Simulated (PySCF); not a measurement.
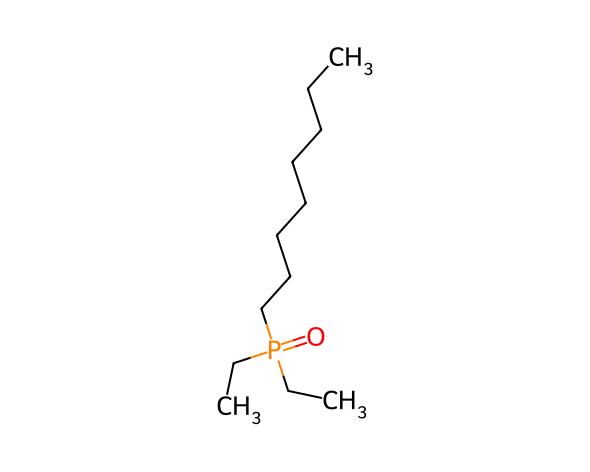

Computed geometry: PBE0-D3(BJ)/def2-SVP optimisation. No frequency run is at hand to confirm it as a minimum. Level of theory: PBE0/pcSseg-1 in chloroform (IEF-PCM) (PySCF 2.14.0).

### Give the HOMO energy (Kohn–Sham orbital) at this level.

−7.39 eV.

### Estimate the LUMO energy (Kohn–Sham orbital).

1.14 eV.

### What is the dipole moment?

5.22 D.

Time and hardware: the PBE0/pcSseg-1 NMR shielding run behind this (41 atoms in its input) took 18 s of wall time on 4 threads of Arm Neoverse V1, with a peak memory of 1.9 GiB. The host was shared with other jobs.
